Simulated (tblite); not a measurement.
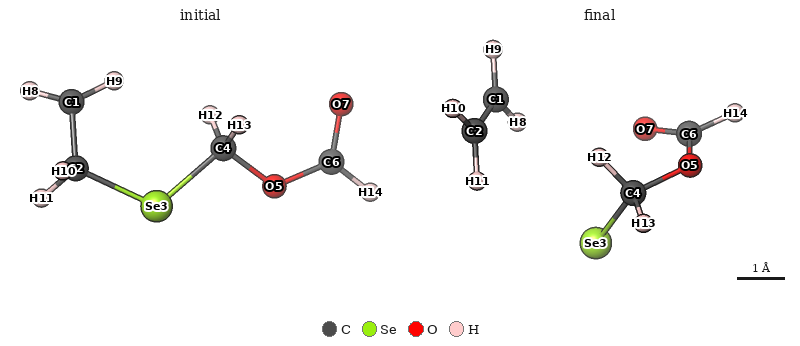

The structure of C4H7O2Se (multiplicity 2) before (left) and after (right) a relaxation, at one scale.

The picture is a ball-and-stick view, seen at a tilt.

The calculation used GFN2-xTB geometry optimisation, gas phase (tblite). 

Describe what moved and what it gained.

O7 moves most after the best rigid fit: 2.33 Å. Largest moves by element: O 2.33 Å, H 2.18 Å, Se 1.68 Å, C 1.14 Å. Near-neighbour distances that change, for instance: C2–Se3 1.928 → 3.855 Å, Se3–O7 4.664 → 2.794 Å, C1–Se3 2.903 → 3.791 Å, C1–C2 1.491 → 1.317 Å. Bonds break: C2–Se3 (1.93 → 3.85 Å). Bond angles that change, for instance: C1–C2–H10 107.8° → 122.2°, O5–C6–H14 121.3° → 109.7°, C1–C2–H11 111.5° → 121.7°. Groups turn about C4–O5 by about 125°. After 242 geometry steps the energy has fallen by 156.3 kJ/mol. The run took 1.2 s on 1 thread of Arm Neoverse V2 (shared host).
